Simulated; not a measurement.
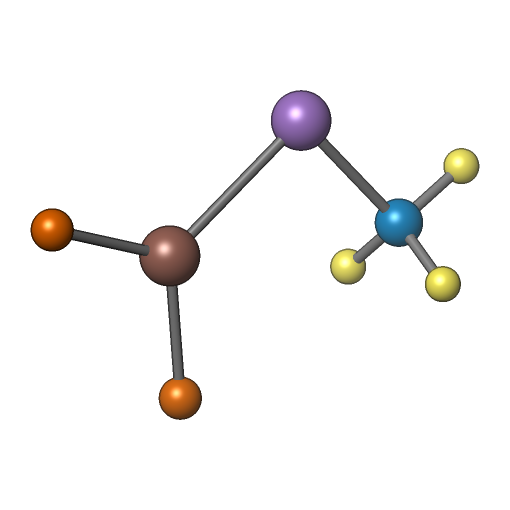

Ball-and-stick drawing of a structure. Every bond is drawn as one stick, whatever its order. Colours: carbon blue, selenium purple, gallium brown, fluorine orange, hydrogen yellow.

Give the formula.

Answer. CH₃F₂GaSe, 8 atoms: 1 carbon, 3 hydrogen, 2 fluorine, 1 gallium and 1 selenium.

How many bonds of each kind are drawn?

Answer. 3 C–H, 2 F–Ga, 1 C–Se, 1 Ga–Se.

Write the SMILES.

Answer. C[Se][Ga]([F])[F]

The parts below concern this one geometry. Atoms keep their numbers from picture to picture. Computed geometry: PBE0-D4/def2-TZVP optimisation.

Geometry

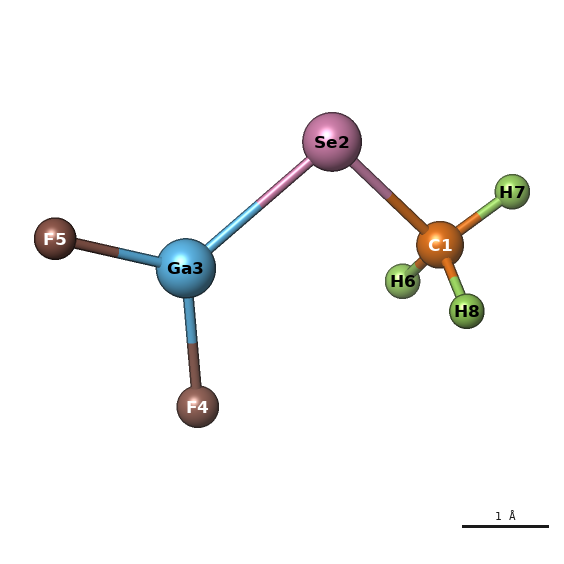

What are the angles Se2–C1–H6, Se2–C1–H7, Se2–C1–H8, H6–C1–H7, H6–C1–H8, H7–C1–H8, C1–Se2–Ga3, Se2–Ga3–F4, Se2–Ga3–F5, F4–Ga3–F5?

| angle | degrees |
| --- | --- |
| Se2–C1–H6 | 110.6 |
| Se2–C1–H7 | 105.2 |
| Se2–C1–H8 | 110.3 |
| H6–C1–H7 | 109.9 |
| H6–C1–H8 | 110.7 |
| H7–C1–H8 | 110.0 |
| C1–Se2–Ga3 | 97.1 |
| Se2–Ga3–F4 | 121.2 |
| Se2–Ga3–F5 | 124.8 |
| F4–Ga3–F5 | 114.0 |

Electronic properties

Properties computed with RKS r2SCANh-D4/def2-TZVPP.

Give the dispersion correction at this level.

Answer. −4.5 kJ/mol.

Give the LUMO energy (Kohn–Sham orbital) at this level.

Answer. −1.84 eV.

Give the HOMO energy (Kohn–Sham orbital) at this level.

Answer. −7.10 eV.

Charges

The questions are on Mulliken charges. Properties computed with RKS B3LYP-D4/def2-TZVPP.

List the Mulliken charges.

```tsv
atom	value (e)
C1	−0.36
Se2	−0.07
Ga3	0.74
F4	−0.38
F5	−0.36
H6	0.15
H7	0.14
H8	0.15
```

Vibrations

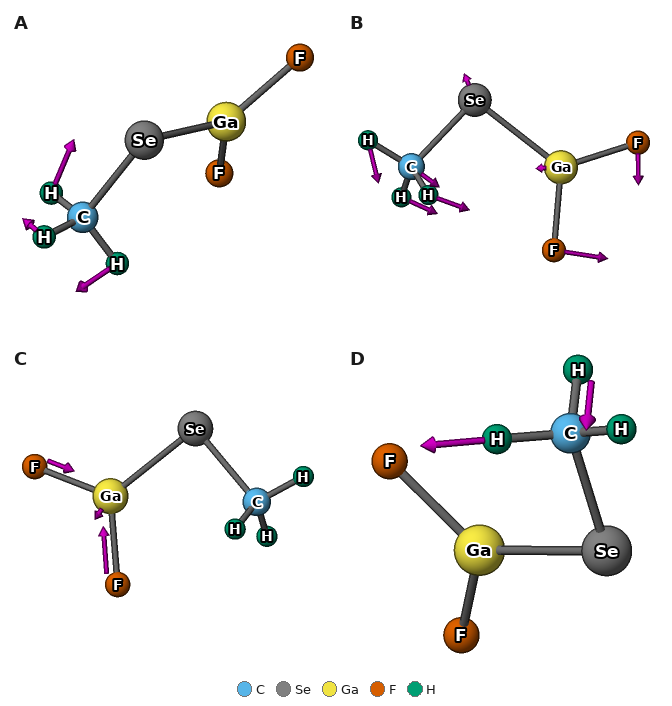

4 normal modes of one molecule or complex, as arrows. Harmonic vibrations computed with RKS PBE0-D4/def2-TZVP at a stationary point of the same level.

Match the panels to the wavenumbers 189 cm⁻¹, 679 cm⁻¹, 923 cm⁻¹, 3206 cm⁻¹.

Answer. A: 923 cm⁻¹, H–C–Se bending
B: 189 cm⁻¹, angle bending
C: 679 cm⁻¹, in-phase stretching of 2 Ga–F bonds
D: 3206 cm⁻¹, out-of-phase stretching of 2 C–H bonds

Mulliken values depend strongly on the basis set and can even reverse the polarity of a bond.

Wall times with 8 atoms in the input: B3LYP-D4/def2-TZVPP single point, 6.5 s; r2SCANh-D4/def2-TZVPP single point, 7.5 s; PBE0-D4/def2-TZVP relaxation, 43 s; PBE0-D4/def2-TZVP vibrational analysis, 3 min. They ran on 4 threads of Arm Neoverse V1. Launch command: `dft run in.yaml --threads 4 --pin off --events-out ev --progress --plain --max-ram 10444MiB`. This isn't a like-for-like benchmark. The hosts were shared, and the program was a development build.
